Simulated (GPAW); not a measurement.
BPH$_{6}$: property calculation

- system: BPH$_{6}$, SMILES [BH3-][PH3+]
- method: PBE/dzp, RKS, scalar-relativistic datasets (GPAW 26.7.0)

The geometry comes from this level: PBE0-D4/def2-TZVP.

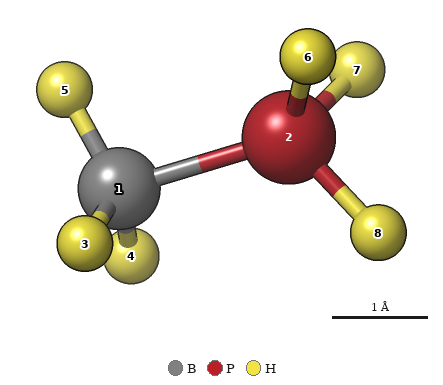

Figure 1. The structure (ball-and-stick view, seen at a tilt; atoms are numbered from 1 in the order of the input).

**Input file (bh6p.py)**
```python
import numpy as np
from ase import Atoms
from ase.units import Debye
from gpaw import GPAW

mol = Atoms(['B', 'P', 'H', 'H', 'H', 'H', 'H', 'H'],
    positions=[[ -0.556100,   0.227200,  -0.914000],
               [  0.433900,  -0.181600,   0.667700],
               [ -1.693400,   0.343100,  -0.520100],
               [ -0.367800,  -0.730200,  -1.628000],
               [ -0.055500,   1.254200,  -1.309900],
               [  0.418800,   0.755700,   1.718800],
               [  1.823100,  -0.380300,   0.547100],
               [  0.089200,  -1.345200,   1.382600]])
mol.center(vacuum=4.5)

calc = GPAW(mode='lcao', basis='dzp', h=0.18, xc='PBE', maxiter=150, txt='-')
mol.calc = calc

energy = mol.get_potential_energy()
print(f'Energy = {energy:.5f} eV')
forces = mol.get_forces()
print('Forces (eV/Ang)')
for symbol, f in zip(mol.symbols, forces):
    print(f'{symbol:2} {f[0]:9.4f} {f[1]:9.4f} {f[2]:9.4f}')
dipole = mol.get_dipole_moment() / Debye
print(f'Dipole: {np.linalg.norm(dipole):.3f} D')
homo, lumo = calc.get_homo_lumo()
print(f'HOMO: {homo:.3f} eV')
print(f'LUMO = {lumo:.3f} eV')
print(f'Gap                     {lumo - homo:.3f} eV')
```

Launched with:
```bash
python bh6p.py
```

**The program's output**
```
__  _  _
 | _ |_)|_||  |
 |__||  | ||/\| - 26.7.0

units:  Angstrom and eV
cores:  1
OpenMP: False

Versions:
  Python: 3.12.14
  ASE:    3.29.0
  Numpy:  2.5.5
  Scipy:  1.18.1
  Libxc:  7.0.0

Input parameters:
  mode=LCAO(),
  basis={'default': 'dzp'},
  h=0.18,
  maxiter=150,
  xc=XC(name='PBE')
        .------------------------------.
       /|                              |
      / |                              |
     /  |                              |
    /   |                              |
   /    |                              |
  /     |                              |
 *      |                              |
 |      |            H                 |
 |      |                              |
 |      |          H P                 |
 |      |       H       H              |
 |      |          BH                  |
 |      |          H                   |
 |      |                              |
 |      .------------------------------.
 |     /                              /
 |    /                              /
 |   /                              /
 |  /                              /
 | /                              /
 |/                              /
 *------------------------------*

Atoms  # Å, Bohr magnetons
|   | symbol |        x |        y |        z |    initial magnetic moments |
|---|--------|----------|----------|----------|-----------------------------|
| 0 |      B | 5.637300 | 6.072400 | 5.214000 | ( 0.0000,  0.0000,  0.0000) |
| 1 |      P | 6.627300 | 5.663600 | 6.795700 | ( 0.0000,  0.0000,  0.0000) |
| 2 |      H | 4.500000 | 6.188300 | 5.607900 | ( 0.0000,  0.0000,  0.0000) |
| 3 |      H | 5.825600 | 5.115000 | 4.500000 | ( 0.0000,  0.0000,  0.0000) |
| 4 |      H | 6.137900 | 7.099400 | 4.818100 | ( 0.0000,  0.0000,  0.0000) |
| 5 |      H | 6.612200 | 6.600900 | 7.846800 | ( 0.0000,  0.0000,  0.0000) |
| 6 |      H | 8.016500 | 5.464900 | 6.675100 | ( 0.0000,  0.0000,  0.0000) |
| 7 |      H | 6.282600 | 4.500000 | 7.510600 | ( 0.0000,  0.0000,  0.0000) |

Unit cell  # Å
| periodic |         x |         y |         z |   lengths |    angles |
|----------|-----------|-----------|-----------|-----------|-----------|
|       no | 12.516500 |  0.000000 |  0.000000 | 12.516500 | 90.000000 |
|       no |  0.000000 | 11.599400 |  0.000000 | 11.599400 | 90.000000 |
|       no |  0.000000 |  0.000000 | 12.346800 | 12.346800 | 90.000000 |

Number of symmetries: 1
Symmetry operations  # r_c * U_cc + t_c -> r_c
|   | kind |            matrix            |
|---|------|------------------------------|
| 0 |  E   |  1, 0, 0,  0, 1, 0,  0, 0, 1 |

BZ-sampling:
  Number of BZ points: 1
  Number of IBZ points: 1

  Monkhorst-Pack size: [1, 1, 1]
  Monkhorst-Pack shift: [0, 0, 0]

K-points  # in reciprocal-cell coordinates
|   |                                coordinates |     weight |
|---|--------------------------------------------|------------|
| 0 | (  0.00000000,   0.00000000,   0.00000000) | 1.00000000 |

basis functions: 56
Spin-components: 1 (collinear spins)
Bands:           13
Projectors:      28
Spin-degeneracy: 2
Datatype:        <class 'float'>

  Storage: CPU
  Wave functions: 5_824 bytes (5_824 per core)

Parallelization:
  kpt:    1
  domain: 1
  band:   1

Density:
  Valence electrons: 14.0
  Components: 1
  Grid points: [68 64 68]
  Charge: 0.0  # |e|

Potential:
  Grid points: [68 64 68]

species:
  B:
    name:    Boron
    Z:       5.0
    valence: 3
    core:    2
    charge:  0.0  # [|e|]
    file:    B.PBE.gz
    compensation charges:
      type: gauss
      rc: 0.20  # [Å]
      lmax: 2
    cutoffs:
      filter: 1.14  # [Å]
      core: 1.38  # [Å]
    projectors
    | kind |    occ | energy [eV] | rcut [Å] |
    |------|--------|-------------|----------|
    |   2s |  2.000 |      -9.443 |    0.635 |
    |   2p |  1.000 |      -3.606 |    0.635 |
    |    s |        |      17.768 |    0.635 |
    |    p |        |      23.605 |    0.635 |
    |    d |        |       0.000 |    0.635 |

    LCAO basis set for B:
      Name: dzp
      File: B.dzp.basis.gz
      Number of radial functions: 5
      Number of spherical harmonics: 13
        l=0, rc=6.6719 Bohr: 2s-sz confined orbital
        l=1, rc=8.2188 Bohr: 2p-sz confined orbital
        l=0, rc=3.7500 Bohr: 2s-dz split-valence wave
        l=1, rc=4.6094 Bohr: 2p-dz split-valence wave
        l=2, rc=8.2188 Bohr: d-type Gaussian polarization
      Number of RI-basis functions 0

  P:
    name:    Phosphorus
    Z:       15.0
    valence: 5
    core:    10
    charge:  0.0  # [|e|]
    file:    P.PBE.gz
    compensation charges:
      type: gauss
      rc: 0.30  # [Å]
      lmax: 2
    cutoffs:
      filter: 1.69  # [Å]
      core: 1.81  # [Å]
    projectors
    | kind |    occ | energy [eV] | rcut [Å] |
    |------|--------|-------------|----------|
    |   3s |  2.000 |     -13.968 |    0.953 |
    |   3p |  3.000 |      -5.506 |    0.953 |
    |    s |        |      13.244 |    0.953 |
    |    p |        |      21.705 |    0.953 |
    |    d |        |       0.000 |    0.953 |

    LCAO basis set for P:
      Name: dzp
      File: P.dzp.basis.gz
      Number of radial functions: 5
      Number of spherical harmonics: 13
        l=0, rc=6.0938 Bohr: 3s-sz confined orbital
        l=1, rc=7.7031 Bohr: 3p-sz confined orbital
        l=0, rc=3.4375 Bohr: 3s-dz split-valence wave
        l=1, rc=4.4688 Bohr: 3p-dz split-valence wave
        l=2, rc=7.7031 Bohr: d-type Gaussian polarization
      Number of RI-basis functions 0

  H:
    name:    Hydrogen
    Z:       1.0
    valence: 1
    core:    0
    charge:  0.0  # [|e|]
    file:    H.PBE.gz
    compensation charges:
      type: gauss
      rc: 0.15  # [Å]
      lmax: 2
    cutoffs:
      filter: 0.85  # [Å]
      core: 0.53  # [Å]
    projectors
    | kind |    occ | energy [eV] | rcut [Å] |
    |------|--------|-------------|----------|
    |   1s |  1.000 |      -6.494 |    0.476 |
    |    s |        |      20.717 |    0.476 |
    |    p |        |       0.000 |    0.476 |

    LCAO basis set for H:
      Name: dzp
      File: H.dzp.basis.gz
      Number of radial functions: 3
      Number of spherical harmonics: 5
        l=0, rc=6.4219 Bohr: 1s-sz confined orbital
        l=0, rc=3.6094 Bohr: 1s-dz split-valence wave
        l=1, rc=6.4219 Bohr: p-type Gaussian polarization
      Number of RI-basis functions 0

Reference energy: -10047.344199  # eV

eigensolver:
  <gpaw.new.lcao.eigensolver.LCAOEigensolver object at 0x7fd59389b860>
density mixing:
  MSR1-Mixer
  Pratt-step length: 0.05
  Maximum mixing coefficient: 0.75
  Old densities: 10
  SVD Regularization: 0.005
  Good broyden scale: 1.0
  Trust region scale: 1.0
  Backstep threshold: 4.0
  History deletion threshold: 6.0
  Fourier metric: weight=20.0, sigma=0.015

occupation numbers:
  # Zero width

FastPoissonSolver using
    Stencil: 6*3+1=19 point O(h^6) finite-difference Laplacian
    FFT axes: []
    FST axes: [np.int64(1), np.int64(0), np.int64(2)]

xc functional:
  name: PBE with 2 nearest neighbor stencil
interpolation: tri-quintic # 5. degree polynomial

        .------------------------------.
       /|                              |
      / |                              |
     /  |                              |
    /   |                              |
   /    |                              |
  /     |                              |
 *      |                              |
 |      |            H                 |
 |      |                              |
 |      |          H P                 |
 |      |       H       H              |
 |      |          BH                  |
 |      |          H                   |
 |      |                              |
 |      .------------------------------.
 |     /                              /
 |    /                              /
 |   /                              /
 |  /                              /
 | /                              /
 |/                              /
 *------------------------------*

Atoms  # Å, Bohr magnetons
|   | symbol |        x |        y |        z |    initial magnetic moments |
|---|--------|----------|----------|----------|-----------------------------|
| 0 |      B | 5.637300 | 6.072400 | 5.214000 | ( 0.0000,  0.0000,  0.0000) |
| 1 |      P | 6.627300 | 5.663600 | 6.795700 | ( 0.0000,  0.0000,  0.0000) |
| 2 |      H | 4.500000 | 6.188300 | 5.607900 | ( 0.0000,  0.0000,  0.0000) |
| 3 |      H | 5.825600 | 5.115000 | 4.500000 | ( 0.0000,  0.0000,  0.0000) |
| 4 |      H | 6.137900 | 7.099400 | 4.818100 | ( 0.0000,  0.0000,  0.0000) |
| 5 |      H | 6.612200 | 6.600900 | 7.846800 | ( 0.0000,  0.0000,  0.0000) |
| 6 |      H | 8.016500 | 5.464900 | 6.675100 | ( 0.0000,  0.0000,  0.0000) |
| 7 |      H | 6.282600 | 4.500000 | 7.510600 | ( 0.0000,  0.0000,  0.0000) |

Unit cell  # Å
| periodic |         x |         y |         z |   lengths |    angles |
|----------|-----------|-----------|-----------|-----------|-----------|
|       no | 12.516500 |  0.000000 |  0.000000 | 12.516500 | 90.000000 |
|       no |  0.000000 | 11.599400 |  0.000000 | 11.599400 | 90.000000 |
|       no |  0.000000 |  0.000000 | 12.346800 | 12.346800 | 90.000000 |

Number of symmetries: 1
Symmetry operations  # r_c * U_cc + t_c -> r_c
|   | kind |            matrix            |
|---|------|------------------------------|
| 0 |  E   |  1, 0, 0,  0, 1, 0,  0, 0, 1 |

BZ-sampling:
  Number of BZ points: 1
  Number of IBZ points: 1

  Monkhorst-Pack size: [1, 1, 1]
  Monkhorst-Pack shift: [0, 0, 0]

K-points  # in reciprocal-cell coordinates
|   |                                coordinates |     weight |
|---|--------------------------------------------|------------|
| 0 | (  0.00000000,   0.00000000,   0.00000000) | 1.00000000 |

basis functions: 56
Spin-components: 1 (collinear spins)
Bands:           13
Projectors:      28
Spin-degeneracy: 2
Datatype:        <class 'float'>

  Storage: CPU
  Wave functions: 5_824 bytes (5_824 per core)

Parallelization:
  kpt:    1
  domain: 1
  band:   1

Density:
  Valence electrons: 14.0
  Components: 1
  Grid points: [68 64 68]
  Charge: 0.0  # |e|

Potential:
  Grid points: [68 64 68]

species:
  B:
    name:    Boron
    Z:       5.0
    valence: 3
    core:    2
    charge:  0.0  # [|e|]
    file:    B.PBE.gz
    compensation charges:
      type: gauss
      rc: 0.20  # [Å]
      lmax: 2
    cutoffs:
      filter: 1.14  # [Å]
      core: 1.38  # [Å]
    projectors
    | kind |    occ | energy [eV] | rcut [Å] |
    |------|--------|-------------|----------|
    |   2s |  2.000 |      -9.443 |    0.635 |
    |   2p |  1.000 |      -3.606 |    0.635 |
    |    s |        |      17.768 |    0.635 |
    |    p |        |      23.605 |    0.635 |
    |    d |        |       0.000 |    0.635 |

    LCAO basis set for B:
      Name: dzp
      File: B.dzp.basis.gz
      Number of radial functions: 5
      Number of spherical harmonics: 13
        l=0, rc=6.6719 Bohr: 2s-sz confined orbital
        l=1, rc=8.2188 Bohr: 2p-sz confined orbital
        l=0, rc=3.7500 Bohr: 2s-dz split-valence wave
        l=1, rc=4.6094 Bohr: 2p-dz split-valence wave
        l=2, rc=8.2188 Bohr: d-type Gaussian polarization
      Number of RI-basis functions 0

  P:
    name:    Phosphorus
    Z:       15.0
    valence: 5
    core:    10
    charge:  0.0  # [|e|]
    file:    P.PBE.gz
    compensation charges:
      type: gauss
      rc: 0.30  # [Å]
      lmax: 2
    cutoffs:
      filter: 1.69  # [Å]
      core: 1.81  # [Å]
    projectors
    | kind |    occ | energy [eV] | rcut [Å] |
    |------|--------|-------------|----------|
    |   3s |  2.000 |     -13.968 |    0.953 |
    |   3p |  3.000 |      -5.506 |    0.953 |
    |    s |        |      13.244 |    0.953 |
    |    p |        |      21.705 |    0.953 |
    |    d |        |       0.000 |    0.953 |

    LCAO basis set for P:
      Name: dzp
      File: P.dzp.basis.gz
      Number of radial functions: 5
      Number of spherical harmonics: 13
        l=0, rc=6.0938 Bohr: 3s-sz confined orbital
        l=1, rc=7.7031 Bohr: 3p-sz confined orbital
        l=0, rc=3.4375 Bohr: 3s-dz split-valence wave
        l=1, rc=4.4688 Bohr: 3p-dz split-valence wave
        l=2, rc=7.7031 Bohr: d-type Gaussian polarization
      Number of RI-basis functions 0

  H:
    name:    Hydrogen
    Z:       1.0
    valence: 1
    core:    0
    charge:  0.0  # [|e|]
    file:    H.PBE.gz
    compensation charges:
      type: gauss
      rc: 0.15  # [Å]
      lmax: 2
    cutoffs:
      filter: 0.85  # [Å]
      core: 0.53  # [Å]
    projectors
    | kind |    occ | energy [eV] | rcut [Å] |
    |------|--------|-------------|----------|
    |   1s |  1.000 |      -6.494 |    0.476 |
    |    s |        |      20.717 |    0.476 |
    |    p |        |       0.000 |    0.476 |

    LCAO basis set for H:
      Name: dzp
      File: H.dzp.basis.gz
      Number of radial functions: 3
      Number of spherical harmonics: 5
        l=0, rc=6.4219 Bohr: 1s-sz confined orbital
        l=0, rc=3.6094 Bohr: 1s-dz split-valence wave
        l=1, rc=6.4219 Bohr: p-type Gaussian polarization
      Number of RI-basis functions 0

Reference energy: -10047.344199  # eV

eigensolver:
  <gpaw.new.lcao.eigensolver.LCAOEigensolver object at 0x7fd591736510>
density mixing:
  MSR1-Mixer
  Pratt-step length: 0.05
  Maximum mixing coefficient: 0.75
  Old densities: 10
  SVD Regularization: 0.005
  Good broyden scale: 1.0
  Trust region scale: 1.0
  Backstep threshold: 4.0
  History deletion threshold: 6.0
  Fourier metric: weight=20.0, sigma=0.015

occupation numbers:
  # Zero width

FastPoissonSolver using
    Stencil: 6*3+1=19 point O(h^6) finite-difference Laplacian
    FFT axes: []
    FST axes: [np.int64(1), np.int64(0), np.int64(2)]

xc functional:
  name: PBE with 2 nearest neighbor stencil
interpolation: tri-quintic # 5. degree polynomial

Initialization done in: 13.807 s

convergence criteria:
- Maximum [total energy] change in last 3 cyles: 0.0005 eV / valence electron
- Maximum integral of absolute [dens]ity change: 0.0001 electrons / valence electron
- Maximum integral of absolute [eigenst]ate change: 4e-08 eV^2 / valence electron
maximum number of iterations: 150

SCF iterations
|iter     |     time |      energy | eigst |  dens |
|---------|----------|-------------|-------|-------|
|iter:   1| 00:00:14 |  -34.544122 |      c|       |
|iter:   2| 00:00:16 |  -34.058964 |      c| -0.58 |
|iter:   3| 00:00:19 |  -31.788089 |      c| -0.62 |
|iter:   4| 00:00:21 |  -31.765804 |      c| -1.39 |
|iter:   5| 00:00:23 |  -31.764479 |      c| -1.93 |
|iter:   6| 00:00:24 |  -31.764484c|      c| -2.57 |
|iter:   7| 00:00:27 |  -31.764482c|      c| -3.31 |
|iter:   8| 00:00:29 |  -31.764482c|      c| -3.94 |
|iter:   9| 00:00:31 |  -31.764482c|      c| -4.79c|

Converged in 9 steps
SCF loop duration: 17.070 s (1.897 s/step)
Energy contributions relative to reference atoms: (reference = -10047.344199)

Energy contributions:
  Kinetic:          27.003614
  Coulomb:         -30.092528
  Zero:             -0.066163
  External:          0.000000
  Xc:              -28.609405
  Entropy:           0.000000
  Spinorbit:         0.000000
  ----------------------------
  Free energy:     -31.764482
  Extrapolated:    -31.764482

dipole moment: (0.445798, -0.184472, 0.712796)  # |e|*Ang

Fermi level: -3.575
Eigenvalues  # (at kpt = [0.000, 0.000, 0.000])
| band index |      eig [eV] | occ [0-2] |
|------------|---------------|-----------|
|          0 |       -17.523 |     2.000 |
|          1 |       -12.238 |     2.000 |
|          2 |       -10.738 |     2.000 |
|          3 |       -10.737 |     2.000 |
|          4 |        -7.665 |     2.000 |
|          5 |        -7.159 |     2.000 |
|          6 |        -7.159 |     2.000 |
|          7 |         0.008 |     0.000 |
|          8 |         0.009 |     0.000 |
|          9 |         0.491 |     0.000 |
|         10 |         1.488 |     0.000 |
|         11 |         3.963 |     0.000 |
|         12 |         3.965 |     0.000 |

Gap: 7.167 eV
Transition (v -> c):
  (s=0, k=0, n=6, [0.00, 0.00, 0.00]) -> (s=0, k=0, n=7, [0.00, 0.00, 0.00])
No difference between direct/indirect transitions
vacuum-level: 0.000  # V
Energy = -31.76448 eV

Forces  # eV/Ang
|        x |        y |        z |
|----------|----------|----------|
|  0.08236 | -0.03095 |  0.12249 |  # B    0
| -0.36844 |  0.15149 | -0.60072 |  # P    1
| -0.52104 |  0.05673 |  0.17083 |  # H    2
|  0.09338 | -0.42709 | -0.32909 |  # H    3
|  0.22737 |  0.46768 | -0.18239 |  # H    4
|  0.02869 |  0.33978 |  0.46599 |  # H    5
|  0.57515 | -0.09121 |  0.01403 |  # H    6
| -0.08819 | -0.45420 |  0.32880 |  # H    7

Force computation time: 0.608  # s
Forces (eV/Ang)
B     0.0824   -0.0310    0.1225
P    -0.3684    0.1515   -0.6007
H    -0.5210    0.0567    0.1708
H     0.0934   -0.4271   -0.3291
H     0.2274    0.4677   -0.1824
H     0.0287    0.3398    0.4660
H     0.5751   -0.0912    0.0140
H    -0.0882   -0.4542    0.3288
Dipole: 4.134 D
HOMO: -7.159 eV
LUMO = 0.008 eV
Gap                     7.167 eV
```

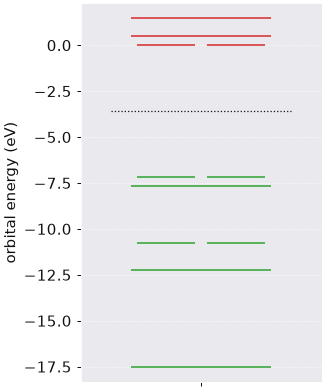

Figure 2. Orbital energies near the frontier; the dotted line parts filled from empty levels, and levels within 0.02 eV of each other stand side by side. Highest filled −7.16 eV, lowest empty 0.01 eV, 7.17 eV apart.

**Summary**

```json
{"quantity": "outcome", "value": "converged"}
{"quantity": "energy relative to the program's reference atoms", "value": "−31.7645 eV"}
{"quantity": "basis functions", "value": "56"}
{"quantity": "largest force", "value": "0.721 eV/Å"}
{"quantity": "HOMO", "value": "−7.16 eV"}
{"quantity": "LUMO", "value": "0.01 eV"}
{"quantity": "dipole moment", "value": "4.13 D"}
{"quantity": "hardware", "value": "1 thread of Intel Xeon @ 2.70GHz, 189 GiB of memory available, shared host"}
{"quantity": "wall time", "value": "32 s"}
{"quantity": "peak memory", "value": "0.7 GiB"}
```
